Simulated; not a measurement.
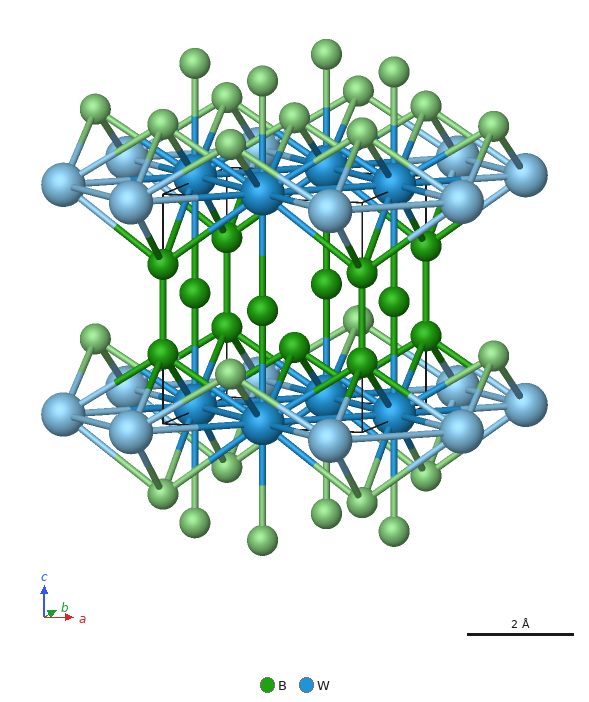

Figure 1. The structure (ball-and-stick view of the cell of the calculation, seen slightly off an axis; neighbours outside the cell are drawn fainter).

**Single-point calculation of W2B5**

W2B5 (P4mm, 7 atoms in the cell), computed with DFT, PBE, plane waves, PAW, no spin polarisation.

The structure was made by a generator, so it may or may not be a known phase.

Input
```yaml
crystal:
  lattice:
    - [3.965581814, 0.0, 0.0]
    - [0.0, 3.965581814, 0.0]
    - [0.0, 0.0, 4.3936805967]
  atoms:
    - { symbol: B, position: [0.5, 0.0, 0.5111444988] }
    - { symbol: B, position: [0.0, 0.5, 0.5111444988] }
    - { symbol: B, position: [0.0, 0.0, 0.3039909463] }
    - { symbol: B, position: [0.5, 0.5, 0.2931114002] }
    - { symbol: B, position: [0.0, 0.0, 0.6942383119] }
    - { symbol: W, position: [0.5, 0.0, 0.022024917] }
    - { symbol: W, position: [0.0, 0.5, 0.022024917] }
basis:
  ecutrho_ratio: 6
kpoints:
  mp_grid: { grid: [12, 12, 10] }
hamiltonian:
  xc: pbe
scf:
  occupations: { method: gaussian, width: 0.1 }
output:
  forces: true
  eigenvalues: true
  stress: true
```

Hardware: 1 thread of Arm Neoverse V2, 24 GiB of memory available, shared host.

Launch command:
```bash
dft run input.yaml --threads 1 --pin off --max-ram 2560MiB --backend cpu --events-out ev --progress --plain --runs-dir out
```

What the program printed
```
Engine: dft, aarch64-unknown-linux-gnu
Pseudopotentials: kind: paw
Pseudopotential: B, paw, valence charge 3, recommended cutoff 420 eV (normal), B.paw
Pseudopotential: W, paw, valence charge 14, recommended cutoff 420 eV (normal), W.paw
Functional definition: PBE
  parameter kappa = 0.804
  parameter beta = 0.06672455060314922
  exchange = pbe_x(kappa = kappa, mu = beta*pi^2/3)
  correlation = pbe_c(beta = beta)
Crystal: 7 atoms, lattice volume = 69.094 Å³
Basis set: ecut = 420 eV, 1335 PW (Γ), exchange–correlation on 72×72×72 points (8 copies of the dense FFT grid, shifted against one another)
Bands: 29, of which v1, the nominal top of the filled ones, is band 22 counted from 1 (21 counted from 0)
Symmetry: 8 space group operations
Space group: P4mm (ITA 99), of the structure as read, at distance tolerance 4.1e-5 Å
k-points: 168 of 1440 (time reversal used)
Non-local potential: B, projectors of the file, l = 0: 2, l = 1: 2, l = 2: 1
Non-local potential: W, projectors of the file, l = 0: 3, l = 1: 2, l = 2: 2, l = 3: 1
PAW form: soft (Blöchl's): semilocal exchange-correlation on the pseudo side does not see the compensation charge
PAW one-centre angular grid: B, 110 points (default); XC on 64 Gauss nodes
PAW one-centre angular grid: W, 590 points (default); XC on 64 Gauss nodes
Initial density: superposition of atomic densities (neutral atoms: chi_scale 0, normalization atom), corrected by the library's trained network
Initial wavefunctions: pseudopotential atomic-orbital guess
Functional: x = pbe(κ = 0.804, μ = 0.2195149727645171), c = pbe(β = 0.06672455060314922)
SCF iter   1: F=—  HF=-21544.431637 eV  |F-HF|=—  |Δ(HF+E_count)|=         —  Δρ=1.42e-2  dr2=2.52e-1  ethr=1.77e-3  ⟨swp⟩=5.9  Hψ=22061  notcnv=0  defer=15
preconditioner: auto → Kerker (q_TF=auto, 2.521 Å⁻¹)  [metal: Δε(μ)=0.012 eV  Ē_g=7.832 eV  σ=0.100 eV  W_gap=0.07  n_scr=18 (ndim 8)  ℏωp=23.2 eV  f_vac=0.000  D(μ)=2.69/eV (n_scr^D=18)]
SCF iter   2: F=—  HF=-21544.393811 eV  |F-HF|=—  |Δ(HF+E_count)|=   3.78e-2  Δρ=7.95e-3  dr2=8.15e-2  ethr=5.87e-4  ⟨swp⟩=1.0  Hψ=6216  notcnv=0  defer=19
SCF iter   3: F=—  HF=-21544.375419 eV  |F-HF|=—  |Δ(HF+E_count)|=   1.84e-2  Δρ=1.10e-3  dr2=1.36e-3  ethr=1.89e-4  ⟨swp⟩=2.0  Hψ=6461  notcnv=0  defer=19
SCF iter   4: F=—  HF=-21544.375077 eV  |F-HF|=—  |Δ(HF+E_count)|=   3.41e-4  Δρ=2.71e-4  dr2=9.21e-5  ethr=3.15e-6  ⟨swp⟩=2.0  Hψ=6607  notcnv=0  defer=19
SCF iter   5: F=—  HF=-21544.375058 eV  |F-HF|=—  |Δ(HF+E_count)|=   1.91e-5  Δρ=8.02e-5  dr2=5.52e-6  ethr=2.14e-7  ⟨swp⟩=2.4  Hψ=7047  notcnv=0  defer=47
SCF iter   6: F=—  HF=-21544.375059 eV  |F-HF|=—  |Δ(HF+E_count)|=   7.12e-7  Δρ=1.66e-5  dr2=1.84e-7  ethr=1.28e-8  ⟨swp⟩=2.4  Hψ=6924  notcnv=0  defer=56
SCF iter   7: F=-21544.375059 eV  HF=-21544.375059 eV  |F-HF|=1.43e-9  |Δ(HF+E_count)|=   8.57e-8  Δρ=2.75e-6  dr2=3.74e-9  ethr=2.33e-10  ⟨swp⟩=9.6  Hψ=20753  notcnv=0
SCF 1 converged in 7 iterations: F = -21544.375059 eV  dr2 = 3.74e-9
  greatest PAW one-centre occupation: 1.000 electrons in one spin orbital (limit 2), on the W atom at site 6 (counted from 0), in its partial waves of l = 0
```

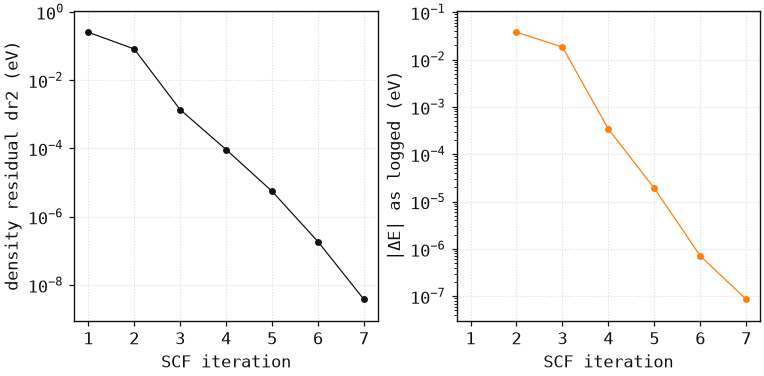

Figure 2. Convergence of the self-consistent field: density residual dr2 and size of the energy change against the SCF iteration. The residual falls at every step.

```
SCF converged after 7 iterations
Free energy (F): -21544.375059 eV
Harris-Foulkes:  -21544.375059 eV  (|F-HF|=1.43e-9)
Internal energy: -21544.360029 eV  (E = F + TS)
E sigma→0 (E₀):  -21544.367544 eV
Entropy (-TS):   -0.015030 eV (-2.147 meV/atom)
Fermi energy:    15.175527 eV
--- Per-component energies (eV) ---
  E_band       = -220.823068
  E_kinetic    = 1134.144535
  E_local      = -1975.052392  (includes V_loc(G=0)·N_el)
  E_nonlocal   = 61.483500
  E_hartree    = 743.932685
  E_xc         = -692.372156
  E_vxc        = -665.642465  (∫ρ·V_xc dr)
  E_paw        = -17517.904499  (= ΣΔE_a)
  E_vpaw       = -263.621464  (= ΣTr[D̂ρ^β])
  E_aug_tail   = -0.000036  (compensation charges beyond the density's cutoff)
  E_ewald      = -3298.591666
  E_smearing   = -0.015030  (= −TS)
  E_closure    = -0.000000  (closes the sum)
  Σ components = -21544.375059   (vs F -21544.375059, Δ=0.00e0)
--- Forces (eV/Å), atoms counted from 1 ---
  atom   1  B      0.00000000     0.00000000    -0.01898117
  atom   2  B     -0.00000000    -0.00000000    -0.01898117
  atom   3  B     -0.00000000     0.00000000    -0.00977802
  atom   4  B     -0.00000000     0.00000000    -0.03078799
  atom   5  B      0.00000000    -0.00000000    -0.01022315
  atom   6  W      0.00000000     0.00000000     0.04437920
  atom   7  W      0.00000000    -0.00000000     0.04437920
  max |Σ_I F_I| component: 6.91e-6 eV/Å
--- Stress (GPa, compression-positive) ---
        0.035572      -0.000000       0.000000
       -0.000000       0.035572      -0.000000
        0.000000      -0.000000      -0.602305
  P = ⅓ Tr σ = -0.1771 GPa (-1.771 kbar)
--- Band table (eV; the first three rows and the last of 168) ---
  k-point 0: bands = ["-58.3093", "-58.2182", "-22.9161", "-22.9161", "-22.7753", "-22.5983", "-22.2566", "-22.2566", "1.7947", "7.4109", "7.7358", "9.4944", "9.5789", "9.5789", "10.3973", "11.6726", "11.6726", "11.8478", "12.2852", "14.8364", "14.8364", "16.8607", "16.8997", "17.2692", "17.2692", "17.7929", "18.8710", "21.2845", "21.5708"]
  k-point 1: bands = ["-58.3093", "-58.2182", "-22.9160", "-22.9160", "-22.7756", "-22.5983", "-22.2565", "-22.2565", "1.8750", "7.2312", "7.7143", "9.3729", "9.3729", "9.5935", "10.4154", "11.8540", "11.9841", "11.9841", "12.3254", "14.7093", "14.7093", "16.3833", "16.4619", "17.5486", "17.5486", "18.4538", "18.8709", "21.2630", "21.2630"]
  k-point 2: bands = ["-58.3093", "-58.2182", "-22.9158", "-22.9158", "-22.7763", "-22.5980", "-22.2564", "-22.2564", "2.1084", "6.6916", "7.7524", "8.9834", "8.9834", "9.8893", "10.4501", "11.8704", "12.3372", "12.6379", "12.6379", "14.5245", "14.5245", "15.3321", "16.1066", "18.2237", "18.2237", "18.8728", "19.4321", "20.4704", "20.4704"]
  k-point 167: bands = ["-58.2633", "-58.2633", "-23.0593", "-22.9789", "-22.6855", "-22.6855", "-22.2381", "-22.1375", "4.5602", "6.7399", "7.2553", "7.2553", "9.1381", "9.1381", "9.5550", "12.1502", "12.1502", "12.3941", "12.7019", "14.5841", "14.5841", "15.7947", "15.8632", "16.2685", "19.8416", "19.8416", "21.1034", "21.1034", "21.8612"]
```

Key numbers

```csv
quantity,value
outcome,converged
space group (tolerance 0.01 Å),P4mm (99)
electrons treated,43
free energy,−21544.3751 eV
Fermi energy,15.176 eV
gap on the k-point mesh,none (metallic)
pressure,−0.18 GPa
largest force (length of the vector),0.044 eV/Å
wall time,29 s
peak memory,0.51 GiB
```

Remarks

Settings chosen away from the usual ones: kpoints.mp_grid.grid set to [12, 12, 10] (from [10, 10, 8]); basis.ecutrho_ratio set to 6; basis.ecutwfc removed. Spin–orbit coupling is left out, which matters for W.
